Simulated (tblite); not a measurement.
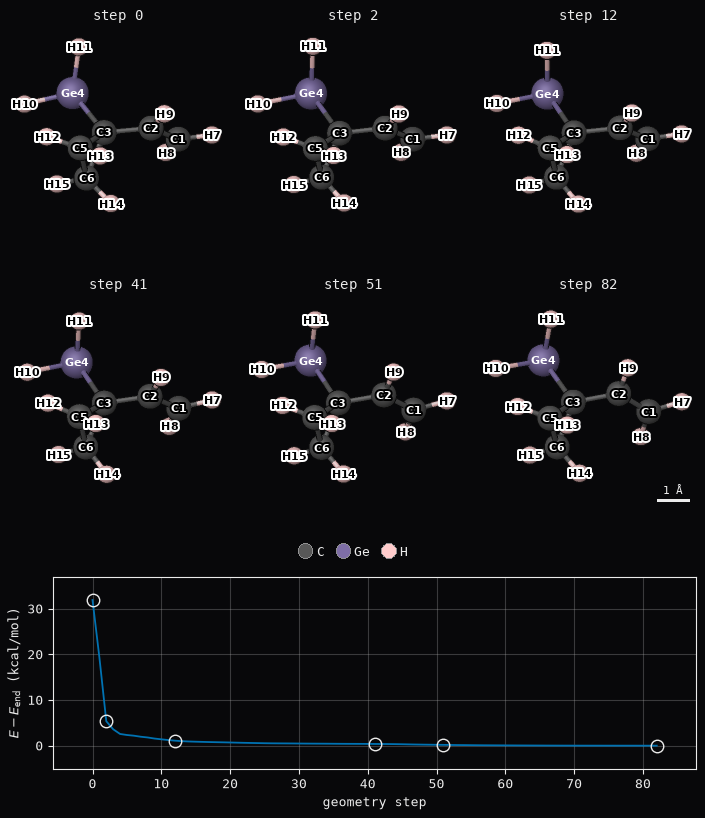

Frames of a relaxation of C5H9Ge (charge −1), marked on the history of the run. Style: ball-and-stick. Shown at a tilt.

All numbers below come from GFN2-xTB geometry optimisation, gas phase (tblite). 

Q: Describe the path.

A: Over 82 geometry steps the energy falls by 31.9 kcal/mol. The atom that moves furthest after the best rigid fit is H9 (0.62 Å). Largest moves by element: H 0.62 Å, Ge 0.23 Å, C 0.18 Å. Some distances before and after: Ge4–H10 1.548 → 1.684 Å, C3–Ge4 1.958 → 2.085 Å, Ge4–H11 1.557 → 1.672 Å, C3–C5 1.528 → 1.490 Å. Bond angles that change, for instance: H10–Ge4–H11 109.0° → 87.9°, C3–Ge4–H10 110.1° → 91.2°, C3–Ge4–H11 108.4° → 91.5°. Among other motions, torsion angles change about C2–C3 by about 20°. The run took 0.36 s on 1 thread of Arm Neoverse V2, with other jobs on the host. From step 0 to 2: Ge4 moves most (0.26 Å), energy −26.5 kcal/mol. From step 2 to 12: H10 moves most (0.17 Å), energy −4.26 kcal/mol. From step 12 to 41: H9 moves most (0.18 Å), energy −0.72 kcal/mol. From step 41 to 51: H9 moves most (0.22 Å), energy −0.20 kcal/mol. From step 51 to 82: H8 moves most (0.21 Å), energy −0.17 kcal/mol.

```csv
step,"E − E(0), kcal/mol"
0,0.00
1,-12.60
2,-26.54
3,-28.30
4,-29.33
5,-29.56
6,-29.71
7,-29.94
8,-30.10
9,-30.34
10,-30.50
14,-30.98
18,-31.14
21,-31.24
25,-31.36
29,-31.41
33,-31.46
37,-31.49
40,-31.51
44,-31.56
48,-31.67
52,-31.74
55,-31.79
59,-31.83
63,-31.86
67,-31.88
71,-31.89
74,-31.89
78,-31.90
82,-31.90
```
